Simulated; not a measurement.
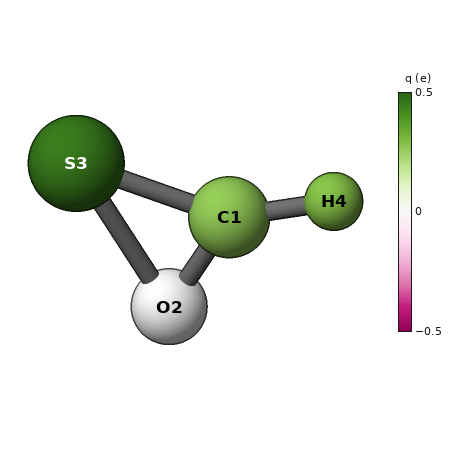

Atoms are coloured by their Mulliken charges. State: charge +1, singlet. Computed geometry: PBE0-D4/def2-TZVP optimisation. No frequency run is at hand to confirm it as a minimum. Level of theory: RKS PBE0-D4/def2-TZVP.

**Which atom carries the highest charge (most positive or least negative)?**

S3 (0.45 e).

**And the lowest?**

O2 (−0.01 e).

Give the Mulliken charges atom by atom.

| atom | value (e) |
| --- | --- |
| C1 | 0.27 |
| O2 | −0.01 |
| S3 | 0.45 |
| H4 | 0.29 |

Mulliken values depend strongly on the basis set and can even reverse the polarity of a bond.

The PBE0-D4/def2-TZVP run behind this (4 atoms in its input) took 15 s (wall time) on 2 threads of Intel Xeon Platinum 8175M. The host was shared with other jobs. The program was a development build.
